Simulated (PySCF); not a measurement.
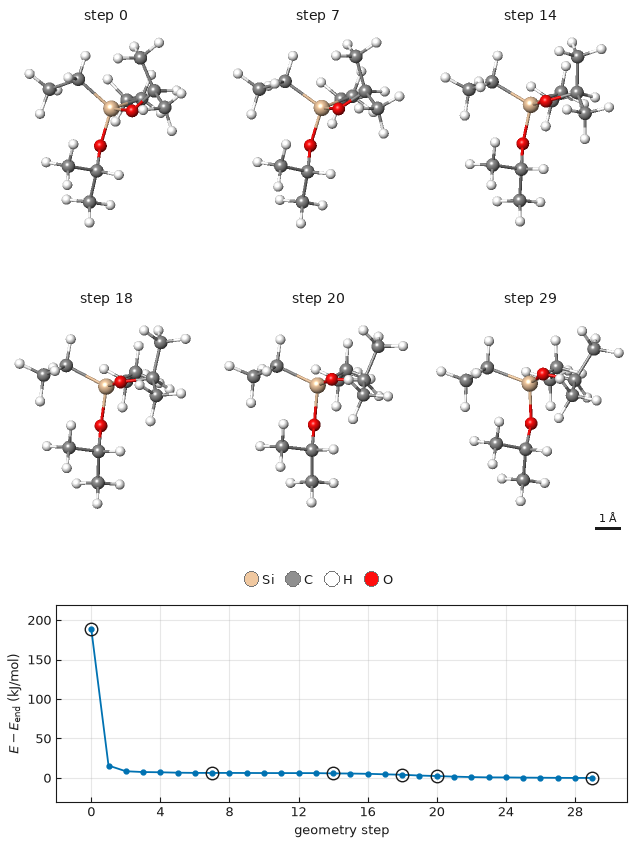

Frames of a relaxation of C10H24O2Si, marked on the history of the run. The picture is a ball-and-stick view, seen from a free direction.

The start comes from GFN2-xTB. Its atoms were then displaced at random by about 0.03 Å.

These are results of PBE0-D3(BJ)/def2-SVP geometry optimisation, gas phase (PySCF 2.14.0, density-fitted response routines), not measurements. 

Describe the path.

After 29 geometry steps the energy has fallen by 189.2 kJ/mol. The largest move after the best rigid fit is that of an H atom, 1.90 Å. Largest moves by element: H 1.90 Å, C 1.29 Å, O 0.99 Å, Si 0.43 Å. Among the contacts that change: C–H 0.986 → 1.105 Å, O–Si 1.766 → 1.671 Å, C–H 1.009 → 1.101 Å, C–H 1.186 → 1.101 Å. Bond angles that change, for instance: H–C–H 115.7° → 107.1°, Si–O–C 133.2° → 124.8°, H–C–H 115.5° → 108.1°. Among other motions, groups turn about O–Si by about 100°, C–O by about 45°, C–O by about 20°. Cost: 20 min on 2 threads of AMD EPYC 7R43 64-Core Processor (shared host). From step 0 to 7: H atoms move most (0.34 Å), energy −182.8 kJ/mol. From step 7 to 14: an H atom moves most (0.60 Å), energy −0.58 kJ/mol. From step 14 to 18: H atoms move most (0.54 Å), energy −1.72 kJ/mol. From step 18 to 20: H atoms move most (0.43 Å), energy −1.65 kJ/mol. From step 20 to 29: an H atom moves most (0.32 Å), energy −2.40 kJ/mol.

```tsv
step	E − E(0), kJ/mol
0	0.00
1	-173.47
2	-180.67
3	-181.69
4	-181.99
5	-182.52
6	-182.76
7	-182.82
8	-182.81
9	-182.88
10	-182.97
11	-183.00
12	-183.03
13	-183.05
14	-183.40
15	-183.58
16	-183.94
17	-184.56
18	-185.12
19	-186.12
20	-186.77
21	-187.50
22	-188.06
23	-188.46
24	-188.52
25	-188.74
26	-188.89
27	-189.06
28	-189.14
29	-189.17
```
